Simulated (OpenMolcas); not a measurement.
# BH2F (SMILES BF), step by step

Aim: a series of 8 runs (HF/ANO-RCC-MB, CASSCF(2,2)/ANO-RCC-VTZP, PC-NEVPT2(2,2)/ANO-RCC-VTZP, MC-PDFT[ftLSDA](2,2)/ANO-RCC-VTZP, CASPT2[IPEA 0](2,2)/ANO-RCC-VTZP, CASPT2[IPEA 0](1,2)/ANO-RCC-VTZP, MC-PDFT[ftrevPBE](2,2)/ANO-RCC-VTZP, MRCI(2,2)/ANO-RCC-VTZP) of BFH2. 

The calculation is run with OpenMolcas 26.06.

## Step 1: The structure to begin with

BH2F: 4 atoms, total charge 0, spin state singlet. As SMILES, `BF`. Geometry: relaxed at PBE0-D4/def2-TZVP.

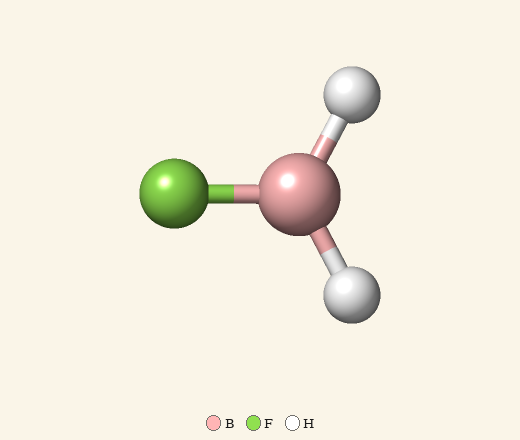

Viewed from a chosen angle; boron pink, fluorine green, hydrogen white.

## Step 2: A single-point energy at HF/ANO-RCC-MB (DKH2) (run 1)

File step1.inp:

```
&gateway
 coord
 4
 angstrom
 B       -0.027300      -0.004000      -0.030800
 F        1.061200      -0.296700       0.649900
 H       -1.012500      -0.649100       0.186200
 H        0.034200       0.889600      -0.825600
 basis=ANO-RCC-MB
 group=NoSym

&seward

&scf
 prorbitals=1 1
```

The run is started by

```bash
export MOLCAS_MEM=1860
pymolcas step1.inp > step1.log
```

What it wrote:

```text
--- Start Module: gateway ---
[...]
--- Stop Module: gateway /rc=_RC_ALL_IS_WELL_ ---
--- Start Module: seward ---
[...]
      Basis functions           12
--- Stop Module: seward /rc=_RC_ALL_IS_WELL_ ---
[...]
--- Start Module: scf ---
[...]
       Convergence after   9 Iterations
[...]
::    Total SCF energy                               -125.3265150092
[...]
      Total spin, S                                     0.0000000000
[...]
      Total electronic charge=   16.000000
      Total            charge=   -0.000000
[...]
      Dipole Moment (debye):
      Origin of the operator (angstrom)=    0.5894   -0.1698    0.3549
                   X= -8.6786E-01               Y=  2.3329E-01               Z= -5.4261E-01           Total=  1.0498E+00
      Quadrupole Moment (debye*angstrom):
[...]
--- Stop Module: scf /rc=_RC_ALL_IS_WELL_ ---
[...]
```

Wall time 2.8 s (1 thread of Intel Xeon Platinum 8259CL at 2.50GHz (Skylake/Cascade Lake), shared host); peak memory 0.37 GiB.

## Step 3: The vertical excitations at CASSCF(2,2)/ANO-RCC-VTZP (DKH2, RICD fitting, 3 states averaged) (run 2)

File step2.input:

```
* BFH2 CASSCF
>>> EXPORT MOLCAS_PRINT=2

&gateway
 coord
 4
 angstrom
 B       -0.027300      -0.004000      -0.030800
 F        1.061200      -0.296700       0.649900
 H       -1.012500      -0.649100       0.186200
 H        0.034200       0.889600      -0.825600
 basis=ANO-RCC-MB
 group=NoSym

&seward

&rasscf
 fileorb=$CurrDir/step1.ScfOrb
 alter=1
 1 6 8
 spin=1
 nactel=2 0 0
 inactive=7
 ras2=2
 ciroot=3 3 1
 orblisting=Nothing
>>> COPY $Project.RunFile RUNFIL1
>>> COPY $Project.RasOrb INPORB

&gateway
 coord
 4
 angstrom
 B       -0.027300      -0.004000      -0.030800
 F        1.061200      -0.296700       0.649900
 H       -1.012500      -0.649100       0.186200
 H        0.034200       0.889600      -0.825600
 basis=ANO-RCC-VTZP
 group=NoSym
 ricd

&seward
>>> COPY $Project.RunFile RUNFIL2

&expbas

&rasscf
 fileorb=$Project.ExpOrb
 spin=1
 nactel=2 0 0
 inactive=7
 ras2=2
 ciroot=3 3 1
 orblisting=Nothing
 orbappear=Compact
```

The run is started by

```bash
export MOLCAS_MEM=1860
pymolcas step2.input > step2.log
```

What it wrote:

```text
--- Start Module: gateway ---
[...]
--- Stop Module: gateway /rc=_RC_ALL_IS_WELL_ ---
[...]
      Basis functions           12
[...]
      Number of active orbitals                  2
[...]
      Spin quantum number                      0.0
[...]
      Active orbitals                            2
[...]
      Number of CSFs                             3
[...]
      Number of root(s) required                 3
[...]
      Convergence after140 iterations
[...]
      Natural orbitals and occupation numbers for root  1
      sym 1:   1.999198   0.000802
      Natural orbitals and occupation numbers for root  2
      sym 1:   0.999998   1.000002
      Natural orbitals and occupation numbers for root  3
      sym 1:   0.000802   1.999198
      ************************************************************************************************************************
      *                                                    Final results                                                     *
[...]
::    RASSCF root number  1 Total energy:   -125.32264421
::    RASSCF root number  2 Total energy:   -125.08263252
::    RASSCF root number  3 Total energy:   -124.71966959
[...]
      Basis functions           88
[...]
--- Start Module: expbas ---
[...]
--- Start Module: rasscf ---
[...]
      Convergence after 14 iterations
[...]
      Natural orbitals and occupation numbers for root  1
      sym 1:   0.001198   1.998802
      Natural orbitals and occupation numbers for root  2
      sym 1:   1.000000   1.000000
      Natural orbitals and occupation numbers for root  3
      sym 1:   1.998802   0.001198
[...]
::    RASSCF root number  1 Total energy:   -125.47439180
::    RASSCF root number  2 Total energy:   -125.21618988
::    RASSCF root number  3 Total energy:   -124.86590184
[...]
      Total electronic charge=   16.000000
      Total            charge=   -0.000000
[...]
```

Wall time 19 s (1 thread of Intel Xeon Platinum 8259CL at 2.50GHz (Skylake/Cascade Lake), shared host); peak memory 0.37 GiB.

The roots found:

```csv
excited state,energy (eV)
1,7.026
2,16.558
```

Runs 3 to 6 aren't shown in full; the table further down has their settings and results.

## Step 4: The excited states at MC-PDFT[ftrevPBE](2,2)/ANO-RCC-VTZP (DKH2, RICD fitting, 3 states averaged) (run 7)

File step7.inp:

```
&GATEWAY
 COORD
 4
 angstrom
 B       -0.027300      -0.004000      -0.030800
 F        1.061200      -0.296700       0.649900
 H       -1.012500      -0.649100       0.186200
 H        0.034200       0.889600      -0.825600
 BASIS
 ANO-RCC-VTZP
 GROUP
 NoSym
 RICD

&SEWARD
 GRIDINPUT
 Grid=UltraFine
 End of Grid

&RASSCF
 FILEORB
 $CurrDir/step2.RasOrb
 SPIN
 1
 NACTEL
 2 0 0
 INACTIVE
 7
 RAS2
 2
 CIROOT
 3 3 1
 ORBLISTING
 Nothing
 ORBAPPEAR
 Compact

&MCPDFT
 KSDFT
 FT:revPBE
```

The run is started by

```bash
export MOLCAS_MEM=1860
pymolcas step7.inp > step7.log
```

What it wrote:

```text
--- Start Module: gateway ---
[...]
      Basis functions           88
[...]
      Number of active orbitals                  2
[...]
      Spin quantum number                      0.0
[...]
      Active orbitals                            2
[...]
      Number of CSFs                             3
[...]
      Number of root(s) required                 3
[...]
      Convergence after  4 iterations
[...]
      printout of CI-coefficients larger than  0.05 for root  1
      energy=    -125.474392
      conf/sym  11     Coeff  Weight
             1  20   0.96524 0.93169
             2  ud  -0.26116 0.06821
[...]
      Natural orbitals and occupation numbers for root  1
      sym 1:   1.998802   0.001198
      Natural orbitals and occupation numbers for root  2
      sym 1:   1.000000   1.000000
      Natural orbitals and occupation numbers for root  3
      sym 1:   0.001198   1.998802
      ************************************************************************************************************************
      *                                                    Final results                                                     *
[...]
::    RASSCF root number  1 Total energy:   -125.47439179
::    RASSCF root number  2 Total energy:   -125.21618986
::    RASSCF root number  3 Total energy:   -124.86590187
[...]
      Total electronic charge=   16.000000
      Total            charge=   -0.000000
[...]
      Dipole Moment (debye):
      Origin of the operator (angstrom)=    0.5894   -0.1698    0.3549
                   X= -1.1355E+00               Y=  3.0585E-01               Z= -7.1078E-01           Total=  1.3741E+00
      Quadrupole Moment (debye*angstrom):
[...]
::    MCPDFT root number  1 Total energy:   -126.05902947
::    MCPDFT root number  2 Total energy:   -125.85399763
::    MCPDFT root number  3 Total energy:   -125.55337162
[...]
```

It took 15 s on 1 thread of Intel Xeon Platinum 8259CL at 2.50GHz (Skylake/Cascade Lake), shared host; peak memory 0.084 GiB.

The roots found:

```csv
excited state,energy (eV)
1,5.579
2,13.760
```

## Step 5: The excited states at MRCI(2,2)/ANO-RCC-VTZP (DKH2, 2 states averaged) (run 8)

File step8.input:

```
* BFH2 MRCI
>>> EXPORT MOLCAS_PRINT=2
&gateway
coord
4
angstrom
B       -0.027300      -0.004000      -0.030800
F        1.061200      -0.296700       0.649900
H       -1.012500      -0.649100       0.186200
H        0.034200       0.889600      -0.825600
basis = ANO-RCC-VTZP
group = NoSym
&seward
&rasscf
fileorb = $CurrDir/step2.RasOrb
spin = 1
nactel = 2 0 0
inactive = 7
ras2 = 2
ciroot = 2 2 1
orblisting = Nothing
orbappear = Compact
&motra
lumorb
frozen = 2
&guga
electrons = 12
spin = 1
inactive = 5
active = 2
ciall = 1
&mrci
sdci
nrroots = 2
roots = 1 2
```

The run is started by

```bash
export MOLCAS_MEM=1860
pymolcas step8.input > step8.log
```

What it wrote:

```text
--- Start Module: gateway ---
[...]
      Basis functions           88
[...]
      Number of active orbitals                  2
[...]
      Spin quantum number                      0.0
[...]
      Active orbitals                            2
[...]
      Number of CSFs                             3
[...]
      Number of root(s) required                 2
[...]
      Convergence after 11 iterations
[...]
      printout of CI-coefficients larger than  0.05 for root  1
      energy=    -125.476218
      conf/sym  11     Coeff  Weight
             3  02   0.99975 0.99949
[...]
      Natural orbitals and occupation numbers for root  1
      sym 1:   0.001018   1.998982
      Natural orbitals and occupation numbers for root  2
      sym 1:   1.000000   1.000000
      ************************************************************************************************************************
      *                                                    Final results                                                     *
[...]
::    RASSCF root number  1 Total energy:   -125.47621784
::    RASSCF root number  2 Total energy:   -125.21770460
[...]
      Dipole Moment (debye):
      Origin of the operator (angstrom)=    0.5894   -0.1698    0.3549
                   X= -1.1724E+00               Y=  3.1578E-01               Z= -7.3377E-01           Total=  1.4187E+00
      Quadrupole Moment (debye*angstrom):
[...]
--- Start Module: guga ---
[...]
       (But an ACPF correction will be computed)
       USE THE DEFAULT ACPF G-VALUE GFAC=  0.16666666666666666
[...]
                ACPF CORRECTION:    -0.02979396
[...]
     ACPF CORRECTION:     -0.02345068     -0.02979396
[...]
  CI State   1     Total energy:   -125.82574647     QDav:     -0.02852356     QACPF:     -0.02345068
  CI State   2     Total energy:   -125.58192474     QDav:     -0.03634741     QACPF:     -0.02979396
[...]
```

It took 34 s on 1 thread of Intel Xeon Platinum 8259CL at 2.50GHz (Skylake/Cascade Lake), shared host; peak memory 0.5 GiB.

## Step 6: The series

```csv
run,level,integral approximation,task,partner,energy (Eh),dipole moment (D) of the reference,wall time
1,HF/ANO-RCC-MB (DKH2),none,energy,base,-125.326515,1.05,2.8 s
2,"CASSCF(2,2)/ANO-RCC-VTZP (DKH2, RICD fitting, 3 states averaged)",RICD,excited,base,-125.474392,0.96,19 s
3,"PC-NEVPT2(2,2)/ANO-RCC-VTZP (DKH2, RICD fitting, pt2 variant QD-PC-NEVPT2, 3 states averaged)",RICD,excited,base,-125.832759,0.96,11 s
4,"MC-PDFT[ftLSDA](2,2)/ANO-RCC-VTZP (DKH2, RICD fitting, hybrid share 0.25, 3 states averaged)",RICD,excited,base,-125.458789,–,10 s
5,"CASPT2[IPEA 0](2,2)/ANO-RCC-VTZP (DKH2, RICD fitting, ipea shift 0 Eh, pt2 variant SS)",RICD,energy,triplet,-125.625936,1.49,12 s
6,"CASPT2[IPEA 0](1,2)/ANO-RCC-VTZP (DKH2, RICD fitting, ipea shift 0 Eh, pt2 variant SS)",RICD,energy,cation,-125.374694,–,9.9 s
7,"MC-PDFT[ftrevPBE](2,2)/ANO-RCC-VTZP (DKH2, RICD fitting, 3 states averaged)",RICD,excited,base,-126.059029,0.96,15 s
8,"MRCI(2,2)/ANO-RCC-VTZP (DKH2, 2 states averaged)",none,excited,base,-125.825746,0.93,34 s
```

## Step 7: Results

| quantity | value |
| --- | --- |
| run 8, MRCI(2,2)/ANO-RCC-VTZP: energy of the lowest of 2 roots | -125.82575 Eh |
| run 8, MRCI(2,2)/ANO-RCC-VTZP: dipole moment (CASSCF density) | 0.93 D |
| run 8, MRCI(2,2)/ANO-RCC-VTZP: lowest excitation energy within this active space | 6.63 eV |

What this shows: In run 1 the basis is minimal, so the values are rough. All runs together took 1.9 min, the longest 34 s.
